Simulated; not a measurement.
# Zr3SnO8: the cell at several levels of theory

Cell and atoms of Zr3SnO8 in the cubic fluorite host structure are relaxed in turn with PBE, r2SCAN and PBEsol. This is a trial cell built on a prototype, not taken from a measured structure, and it needn't be the compound's ground state.

Code: an electronic-structure code. PAW datasets, plane waves, zero pressure. These are computed values for a spin-unpolarised cell that may be hypothetical; none is a measurement.

## Step 1: Starting point

This is the cell as the run starts from it, not yet at rest; its lengths are not the crystal's.

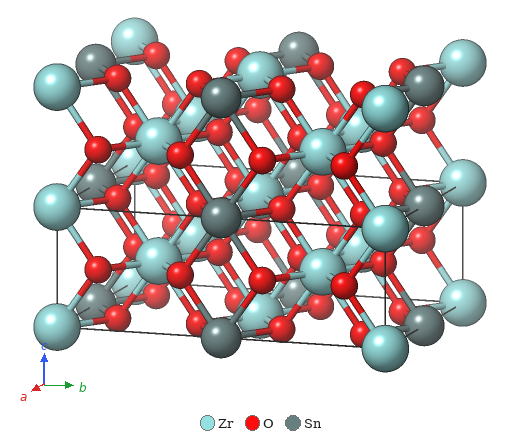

View slightly off an axis; zirconium light teal, oxygen red, tin teal. 1×1×2 conventional cells are drawn.

The structure in full:

Space group Cmmm (No. 65). a = 6.942 Å, b = 9.817 Å, c = 3.471 Å, α = 90.00°, β = 90.00°, γ = 90.00°
| atom | site | symmetry | x | y | z |
| --- | --- | --- | --- | --- | --- |
| Zr | 2a | mmm | 0.0000 | 0.0000 | 0.0000 |
| O | 4j | m2m | 0.5000 | 0.1250 | 0.5000 |
| O | 4j | m2m | 0.5000 | 0.3750 | 0.5000 |
| Zr | 4f | ..2/m | 0.2500 | 0.7500 | 0.5000 |
| O | 8p | ..m | 0.7500 | 0.8750 | 0.0000 |
| Sn | 2b | mmm | 0.5000 | 0.0000 | 0.0000 |

## Step 2: Relaxing with PBE

File input.yaml:

```yaml
crystal:
  lattice:
    - [3.47093446, -4.90864258, 0.0]
    - [3.47093446, 4.90864258, 0.0]
    - [0.0, 0.0, 3.47093446]
  atoms:
    - { symbol: Zr, position: [0.0, 0.0, 0.0] }
    - { symbol: O, position: [0.375, 0.625, 0.5] }
    - { symbol: O, position: [0.125, 0.875, 0.5] }
    - { symbol: Zr, position: [0.5, 0.0, 0.5] }
    - { symbol: O, position: [0.875, 0.625, 0.0] }
    - { symbol: O, position: [0.625, 0.875, 0.0] }
    - { symbol: Zr, position: [0.0, 0.5, 0.5] }
    - { symbol: O, position: [0.375, 0.125, 0.0] }
    - { symbol: O, position: [0.125, 0.375, 0.0] }
    - { symbol: Sn, position: [0.5, 0.5, 0.0] }
    - { symbol: O, position: [0.875, 0.125, 0.5] }
    - { symbol: O, position: [0.625, 0.375, 0.5] }
kpoints:
  mp_grid: { grid: [4, 4, 6] }
hamiltonian:
  xc: pbe
scf:
  occupations: { method: fermi_dirac, width: 0.02 }
relax:
  f_tol: 0.005
  cell: {}
```

Output:

```text
Engine: dft, x86_64-unknown-linux-gnu
Pseudopotentials: kind: paw
Pseudopotential: Zr, paw, valence charge 12, recommended cutoff 420 eV (normal), Zr.paw
Pseudopotential: O, paw, valence charge 6, recommended cutoff 420 eV (normal), O.paw
Pseudopotential: Sn, paw, valence charge 14, recommended cutoff 420 eV (normal), Sn.paw
Functional definition: PBE
  parameter kappa = 0.804
  parameter beta = 0.06672455060314922
  exchange = pbe_x(kappa = kappa, mu = beta*pi^2/3)
  correlation = pbe_c(beta = beta)
Crystal: 12 atoms, lattice volume = 118.273 Å³
Basis set: ecut = 420 eV, 2309 PW (Γ), exchange–correlation on 90×90×48 points (8 copies of the dense FFT grid, shifted against one another)
Bands: 61, of which v1, the nominal top of the filled ones, is band 49 counted from 1 (48 counted from 0)
Symmetry: 8 space group operations
Space group: Cmmm (ITA 65), of the structure as read, at distance tolerance 4.9e-5 Å
k-points: 28 of 96
Non-local potential: Zr, projectors of the file, l = 0: 3, l = 1: 2, l = 2: 2, l = 3: 2
Non-local potential: O, projectors of the file, l = 0: 2, l = 1: 2, l = 2: 1
Non-local potential: Sn, projectors of the file, l = 0: 2, l = 1: 2, l = 2: 2, l = 3: 2
PAW form: soft (Blöchl's): semilocal exchange-correlation on the pseudo side does not see the compensation charge
PAW one-centre angular grid: Zr, 590 points (default); XC on 64 Gauss nodes
PAW one-centre angular grid: O, 110 points (default); XC on 64 Gauss nodes
PAW one-centre angular grid: Sn, 590 points (default); XC on 64 Gauss nodes
Initial density: superposition of atomic densities (neutral atoms: chi_scale 0, normalization atom), corrected by the library's trained network
Initial wavefunctions: pseudopotential atomic-orbital guess
Functional: x = pbe(κ = 0.804, μ = 0.2195149727645171), c = pbe(β = 0.06672455060314922)
SCF iter   1: F=—  HF=-23127.767090 eV  |F-HF|=—  |Δ(HF+E_count)|=         —  Δρ=5.44e-3  dr2=2.95e-2  ethr=1.77e-3  ⟨swp⟩=6.1  Hψ=6369  notcnv=0  defer=1
preconditioner: auto → Resta (q_TF=auto, 2.644 Å⁻¹)  ε∞=4.4  [insulator: Δε(μ)=2.528 eV  Ē_g=17.771 eV  σ=0.020 eV  W_gap=1.00  n_scr=36 (ndim 8)  ℏωp=32.7 eV  f_vac=0.019  D(μ)=0.00/eV (n_scr^D=0)  ε∞_Penn≈4.4]
SCF iter   2: F=—  HF=-23127.760959 eV  |F-HF|=—  |Δ(HF+E_count)|=   6.13e-3  Δρ=2.48e-3  dr2=4.26e-3  ethr=3.01e-5  ⟨swp⟩=2.0  Hψ=2929  notcnv=0  defer=168
SCF iter   3: F=—  HF=-23127.760861 eV  |F-HF|=—  |Δ(HF+E_count)|=   9.75e-5  Δρ=7.31e-4  dr2=3.60e-4  ethr=4.35e-6  ⟨swp⟩=2.0  Hψ=2349  notcnv=0  defer=168
SCF iter   4: F=—  HF=-23127.761034 eV  |F-HF|=—  |Δ(HF+E_count)|=   1.73e-4  Δρ=1.99e-4  dr2=3.32e-5  ethr=3.67e-7  ⟨swp⟩=2.0  Hψ=2426  notcnv=0  defer=168
SCF iter   5: F=—  HF=-23127.761010 eV  |F-HF|=—  |Δ(HF+E_count)|=   2.47e-5  Δρ=4.92e-5  dr2=2.23e-6  ethr=3.39e-8  ⟨swp⟩=2.0  Hψ=2855  notcnv=0  defer=168
SCF iter   6: F=—  HF=-23127.761011 eV  |F-HF|=—  |Δ(HF+E_count)|=   1.21e-6  Δρ=4.04e-5  dr2=1.50e-6  ethr=2.27e-9  ⟨swp⟩=2.0  Hψ=2436  notcnv=0  defer=168
SCF iter   7: F=-23127.761011 eV  HF=-23127.761011 eV  |F-HF|=2.07e-8  |Δ(HF+E_count)|=   2.58e-7  Δρ=6.00e-6  dr2=3.62e-8  ethr=1.02e-10  ⟨swp⟩=3.6  Hψ=7010  notcnv=0
SCF 1 converged in 7 iterations: F = -23127.761011 eV  dr2 = 3.62e-8
relax step   1: F+E_penalty+E_count = -23127.76101053 eV  Δ(F+E_penalty+E_count) = +0.000e0 eV  max|allowed force component| = 4.094e-1 eV/Å  Δτ_max = 0.0000 Å  P = +38.403 GPa  Ω = 118.273 Å³  (7 SCF iters, dr2 threshold 1.00e-7 eV, accepted)
[... from here on, the SCF cycles and remarks between the steps are left out ...]
relax step   2: F+E_penalty+E_count = -23129.34799786 eV  Δ(F+E_penalty+E_count) = -1.587e0 eV  max|allowed force component| = 1.826e-1 eV/Å  Δτ_max = 0.0145 Å  P = -1.113 GPa  Ω = 134.174 Å³  energy of the carried Pulay correction = -8.194e-2 eV  (8 SCF iters, dr2 threshold 1.20e-6 eV, accepted)
relax step   3: F+E_penalty+E_count = -23129.35847440 eV  Δ(F+E_penalty+E_count) = -1.048e-2 eV  max|allowed force component| = 4.965e-2 eV/Å  Δτ_max = 0.0094 Å  P = -0.173 GPa  Ω = 133.721 Å³  energy of the carried Pulay correction = -7.975e-2 eV  (6 SCF iters, dr2 threshold 1.20e-6 eV, accepted)
relax step   4: F+E_penalty+E_count = -23129.35961876 eV  Δ(F+E_penalty+E_count) = -1.144e-3 eV  max|allowed force component| = 2.844e-2 eV/Å  Δτ_max = 0.0018 Å  P = +0.035 GPa  Ω = 133.615 Å³  energy of the carried Pulay correction = -7.923e-2 eV  (4 SCF iters, dr2 threshold 8.00e-7 eV, accepted)
relax step   5: F+E_penalty+E_count = -23129.35998509 eV  Δ(F+E_penalty+E_count) = -3.663e-4 eV  max|allowed force component| = 2.102e-3 eV/Å  Δτ_max = 0.0010 Å  P = +0.012 GPa  Ω = 133.628 Å³  energy of the carried Pulay correction = -7.929e-2 eV  (5 SCF iters, dr2 threshold 2.35e-7 eV, accepted)
relax step   6: F+E_penalty+E_count = -23129.51116344 eV  Δ(F+E_penalty+E_count) = -1.512e-1 eV  max|allowed force component| = 4.420e-3 eV/Å  Δτ_max = 0.0000 Å  P = +1.644 GPa  Ω = 133.628 Å³  stress off target by 1.81e0 GPa  SCF on the basis re-selected at this cell (its energy is not comparable with the rows above)  (9 SCF iters)
relax step   7: F+E_penalty+E_count = -23129.51181433 eV  Δ(F+E_penalty+E_count) = -6.509e-4 eV  max|allowed force component| = 7.335e-3 eV/Å  Δτ_max = 0.0017 Å  P = +0.106 GPa  Ω = 134.531 Å³  energy of the carried Pulay correction = -4.438e-3 eV  (6 SCF iters, dr2 threshold 1.20e-6 eV, accepted)
relax step   8: F+E_penalty+E_count = -23129.51152760 eV  Δ(F+E_penalty+E_count) = +2.867e-4 eV  max|allowed force component| = 8.147e-4 eV/Å  Δτ_max = 0.0004 Å  P = +0.002 GPa  Ω = 134.594 Å³  energy of the carried Pulay correction = -4.758e-3 eV  (5 SCF iters, dr2 threshold 5.04e-8 eV, accepted)
relax step   9: F+E_penalty+E_count = -23129.51646605 eV  Δ(F+E_penalty+E_count) = -4.938e-3 eV  max|allowed force component| = 8.756e-4 eV/Å  Δτ_max = 0.0000 Å  P = +0.018 GPa  Ω = 134.594 Å³  stress off target by 3.39e-2 GPa  SCF on the basis re-selected at this cell (its energy is not comparable with the rows above)  (7 SCF iters)
basis re-selected at this cell: Δ(F+E_penalty+E_count) = -4.938e-3 eV, ΔP = +0.016 GPa vs the last step (what re-selecting the basis moved, of the pressure what is left beyond the Pulay correction that the steps carried, after the strain that the cell walked since its last selection, with what the two solves' SCF thresholds leave and, on support functions, any second-order correction that the steps lacked; it is no measure of the basis error at this ecutwfc). This SCF's stress stands 3.39e-2 GPa from its target on what of the cell is left free (relax.cell.stress_tol is 5.00e-2 GPa) and its largest allowed force component is 8.76e-4 eV/Å (relax.f_tol is 5.00e-3 eV/Å): within both
SCF converged after 7 iterations
Free energy (F): -23129.516466 eV
Harris-Foulkes:  -23129.516466 eV  (|F-HF|=3.64e-12)
Internal energy: -23129.516466 eV  (E = F + TS)
E sigma→0 (E₀):  -23129.516466 eV
Fermi energy:    12.728537 eV
--- Per-component energies (eV) ---
  E_band       = -225.925910
  E_kinetic    = 2599.485080
  E_local      = -4709.488252  (includes V_loc(G=0)·N_el)
  E_nonlocal   = 580.228564
  E_hartree    = 1813.254720
  E_xc         = -1462.392271
  E_vxc        = -1429.247085  (∫ρ·V_xc dr)
  E_paw        = -14269.730721  (= ΣΔE_a)
  E_vpaw       = -893.433583  (= ΣTr[D̂ρ^β])
  E_aug_tail   = 0.019774  (compensation charges beyond the density's cutoff)
  E_ewald      = -7680.893362
  E_smearing   = -0.000000  (= −TS)
  E_closure    = 0.000000  (closes the sum)
  Σ components = -23129.516466   (vs F -23129.516466, Δ=0.00e0)
--- Forces (eV/Å), atoms counted from 1 ---
  atom   1  Zr     0.00000000     0.00000000     0.00000000
  atom   2  O      0.00000000     0.00016725     0.00000000
  atom   3  O      0.00000000     0.00087555     0.00000000
  atom   4  Zr     0.00000000     0.00000000     0.00000000
  atom   5  O     -0.00019823    -0.00067490     0.00000000
  atom   6  O     -0.00019823     0.00067490     0.00000000
  atom   7  Zr     0.00000000     0.00000000     0.00000000
  atom   8  O      0.00019823    -0.00067490     0.00000000
  atom   9  O      0.00019823     0.00067490     0.00000000
  atom  10  Sn     0.00000000     0.00000000     0.00000000
  atom  11  O      0.00000000    -0.00087555     0.00000000
  atom  12  O      0.00000000    -0.00016725     0.00000000
  max |Σ_I F_I| component: 8.13e-20 eV/Å
--- Stress (GPa, compression-positive) ---
        0.033903       0.000000       0.000000
        0.000000       0.023561       0.000000
        0.000000       0.000000      -0.002075
  P = ⅓ Tr σ = 0.0185 GPa (0.185 kbar)
--- Band table (eV; the first three rows and the last of 28) ---
  k-point 0: bands = ["-36.5758", "-36.4745", "-36.4656", "-15.0273", "-14.8212", "-14.7151", "-14.5239", "-14.4419", "-14.4082", "-14.3912", "-14.3900", "-14.3790", "-9.0286", "-8.9214", "-8.7489", "-8.7160", "-8.6775", "-6.8426", "-5.6455", "-5.1769", "-5.0091", "-4.7693", "-4.7265", "-4.4803", "-3.9764", "4.9279", "6.7650", "6.8357", "6.8431", "7.5304", "7.6284", "7.6527", "7.7155", "7.9026", "8.4009", "8.5663", "8.7296", "8.8958", "9.2102", "9.4517", "9.5681", "9.9206", "10.0788", "10.6662", "10.7084", "11.0030", "11.0076", "11.0507", "11.6360", "13.9013", "15.1246", "15.1597", "15.6175", "15.8964", "16.0042", "16.1311", "17.3695", "18.0490", "18.4129", "19.1480", "19.4240"]
[... 3 lines left out ...]
--- Relaxed structure (7 steps of the walk, 7 accepted, 2 SCFs on fresh bases) ---
  F+E_penalty+E_count = -23129.51646605 eV   max|allowed force component| = 8.756e-4 eV/Å   (the final SCF, on the basis selected at the relaxed cell)
  cell:  # Å, volume = 134.5944 Å³
    - [3.6509472121359603, -5.124943140321994, 0.0]
    - [3.6509472121359603, 5.124943140321994, 0.0]
    - [0.0, 0.0, 3.596685022028]
  atoms:
    - { symbol: Zr, position: [3.37359398557047e-20, -2.3323737368833003e-20, 0.0] }
    - { symbol: O, position: [0.37537128679153775, 0.6246287132084625, 0.5000000000000001] }
    - { symbol: O, position: [0.12619207268436744, 0.8738079273156327, 0.5000000000000001] }
    - { symbol: Zr, position: [0.5000000000000001, 0.0, 0.5000000000000001] }
    - { symbol: O, position: [0.8743924045868205, 0.6249929556729852, 0.0] }
    - { symbol: O, position: [0.6249929556729852, 0.8743924045868205, 0.0] }
    - { symbol: Zr, position: [0.0, 0.5000000000000001, 0.5000000000000001] }
    - { symbol: O, position: [0.3750070443270149, 0.12560759541317965, 0.0] }
    - { symbol: O, position: [0.12560759541317965, 0.3750070443270149, 0.0] }
    - { symbol: Sn, position: [0.5000000000000001, 0.5000000000000001, 0.0] }
    - { symbol: O, position: [0.8738079273156327, 0.12619207268436744, 0.5000000000000001] }
    - { symbol: O, position: [0.6246287132084625, 0.37537128679153775, 0.5000000000000001] }
```

It took 16 s on 1 × NVIDIA H100 80GB HBM3 with 2 threads of AMD EPYC 7R13 (Zen 3), shared host; peak host memory 1.2 GiB.

Ionic steps:

| step | energy change (meV/atom) | largest force (eV/Å) | pressure (GPa) | volume (Å³/atom) |
| --- | --- | --- | --- | --- |
| 1 | 0.0 | 0.4094 | 38.40 | 9.856 |
| 2 | -132.2 | 0.1826 | -1.11 | 11.181 |
| 3 | -133.1 | 0.0496 | -0.17 | 11.143 |
| 4 | -133.2 | 0.0284 | 0.03 | 11.135 |
| 5 | -133.2 | 0.0021 | 0.01 | 11.136 |
| 6 | -145.8 | 0.0044 | 1.64 | 11.136 |
| 7 | -145.9 | 0.0073 | 0.11 | 11.211 |
| 8 | -145.9 | 0.0008 | 0.00 | 11.216 |
| 9 | -146.3 | 0.0009 | 0.02 | 11.216 |

Steps 6, 9 solve the same cell on a plane-wave basis chosen anew, so the energy can jump there without a move.

The table lists every geometry solved, with passes on a fresh basis, whose energies don't compare exactly with the rows above.

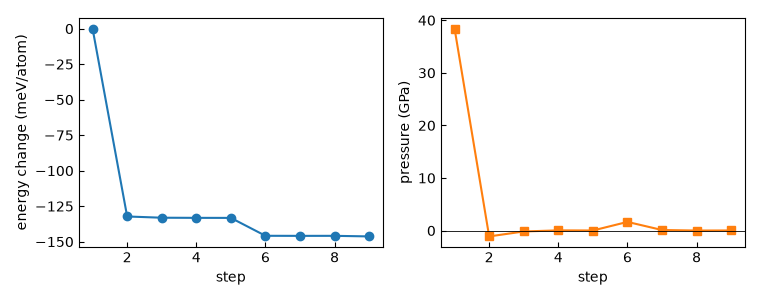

How energy and pressure fell into place.

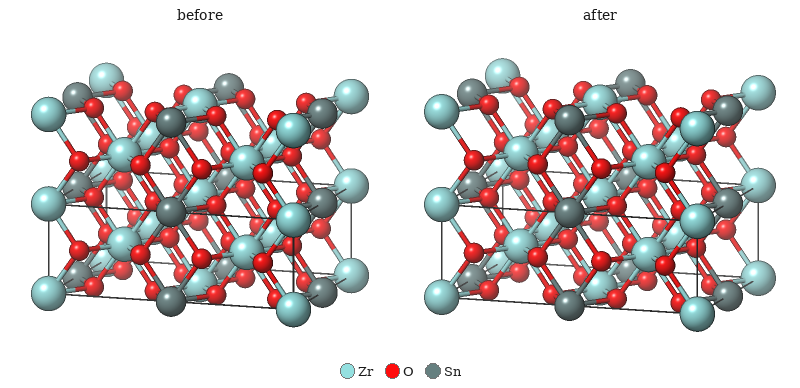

Before and after, at one scale.

|  | before | after | change |
| --- | --- | --- | --- |
| a (Å) | 6.942 | 7.302 | +5.19 % |
| b (Å) | 9.817 | 10.250 | +4.41 % |
| c (Å) | 3.471 | 3.597 | +3.62 % |
| volume (Å³/atom) | 9.856 | 11.216 | +13.80 % |
| shortest distance (Å) | 2.126 | 2.206 | +3.78 % |
| space group | Cmmm | Cmmm | same |

(Part 1 of 3 ends here.)
